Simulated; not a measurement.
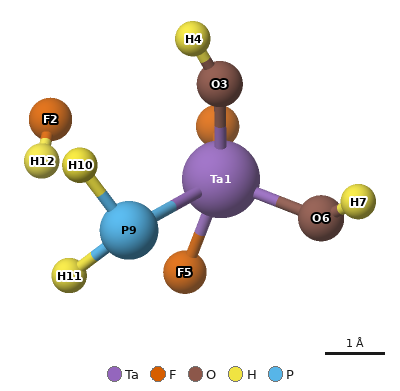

This is the input geometry for a relaxation of TaPH5O2F3. The picture is a ball-and-stick view, seen face on.

The run was meant to prepare an end point of a later path (reaction) calculation, from a guessed geometry; whether the relaxed structure still is that end point isn't judged here.

The calculation used an electronic-structure code, RKS PBE/def2-SVP.

Input file:
```yaml
crystal:
  periodic: [false, false, false]
  atoms:
    - { symbol: Ta, position_ang: [-0.356624, 0.532261, 0.237311] }
    - { symbol: F, position_ang: [2.51874, -0.641842, 0.579454] }
    - { symbol: O, position_ang: [-0.47527, -0.181844, 1.9922] }
    - { symbol: H, position_ang: [-0.078672, -0.581232, 2.783109] }
    - { symbol: F, position_ang: [0.384413, 1.288977, -1.348009] }
    - { symbol: O, position_ang: [-2.051223, 1.364464, 0.115996] }
    - { symbol: H, position_ang: [-2.736437, 1.541089, 0.784347] }
    - { symbol: F, position_ang: [-0.234683, -1.178308, -0.573242] }
    - { symbol: P, position_ang: [1.124874, 2.296175, 1.299774] }
    - { symbol: H, position_ang: [1.880927, 1.627719, 2.321303] }
    - { symbol: H, position_ang: [2.21629, 2.521297, 0.393762] }
    - { symbol: H, position_ang: [2.662466, 0.279044, 0.656495] }
basis:
  gaussian: { orbitals: def2-SVP }
hamiltonian:
  xc: pbe
relax:
  f_tol: 0.03
  max_steps: 50
output:
  orbitals: {}
```

Launched with:
```bash
dft run input.yaml --threads 4 --pin off --max-ram 5120MiB --backend cpu --events-out ev --progress --plain --runs-dir out
```

> Where does the relaxation end?

F2 moves most after the best rigid fit: 0.61 Å. Largest moves by element: F 0.61 Å, H 0.51 Å, Ta 0.20 Å, O 0.20 Å, P 0.17 Å. Near-neighbour distances that change, for instance: Ta1–F2 3.125 → 2.367 Å, Ta1–H12 3.059 → 2.436 Å, Ta1–P9 2.537 → 2.659 Å, F2–H12 0.935 → 0.994 Å. New bonds form, among them: Ta1–F2 (3.12 → 2.37 Å). Among the angles between lasting bonds that change: F8–Ta1–P9 140.2° → 149.9°, O6–Ta1–F8 115.3° → 108.0°, F5–Ta1–F8 88.7° → 93.2°. The energy falls by 23.6 kJ/mol in 12 accepted moves (13 points after the start). Largest force component: 0.51 eV/Å at the start, 0.016 eV/Å at the end. The line search rejected the trial step at point 11 of the run, counted from 0.

History of the run:

| step | E − E(0), kJ/mol | largest force component, eV/Å | note |
| --- | --- | --- | --- |
| 0 | 0.00 | 0.5066 |  |
| 1 | -7.31 | 0.3952 |  |
| 2 | -14.55 | 0.5181 |  |
| 3 | -19.73 | 0.6259 |  |
| 4 | -21.78 | 0.2249 |  |
| 5 | -22.38 | 0.3085 |  |
| 6 | -22.96 | 0.2543 |  |
| 7 | -23.18 | 0.1440 |  |
| 8 | -23.26 | 0.2129 |  |
| 9 | -23.48 | 0.0550 |  |
| 10 | -23.57 | 0.2069 |  |
| 11 | -23.54 | 0.1340 | rejected |
| 12 | -23.61 | 0.0722 |  |
| 13 | -23.63 | 0.0164 |  |

The structure at the end:

```xyz
12

Ta   -0.2038    0.4094    0.2085
F     2.0003   -0.4463    0.3202
O    -0.3794   -0.2374    1.9865
H    -0.0842   -0.3997    2.8947
F     0.4871    1.2558   -1.3501
O    -1.8894    1.2564    0.0996
H    -2.6343    1.3291    0.7204
F    -0.3402   -1.2787   -0.6410
P     1.2803    2.2923    1.3590
H     2.0239    1.6932    2.4348
H     2.4131    2.5388    0.5108
H     2.1813    0.4548    0.6992
```

After the run, drawn alike:

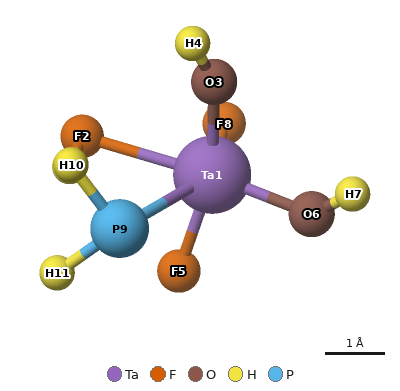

Limits of the set-up: the start holds two separate molecules, 2.3 Å apart at their closest, whose relative position is a soft coordinate and is computed without a dispersion correction.

A run of the PBE/def2-SVP relaxation behind this (12 atoms in its input) took 28 s (wall time) on 4 threads of Intel Xeon Platinum 8223CL (Skylake/Cascade Lake), with a peak memory of 0.23 GiB. The host was shared, and the program was a development build.
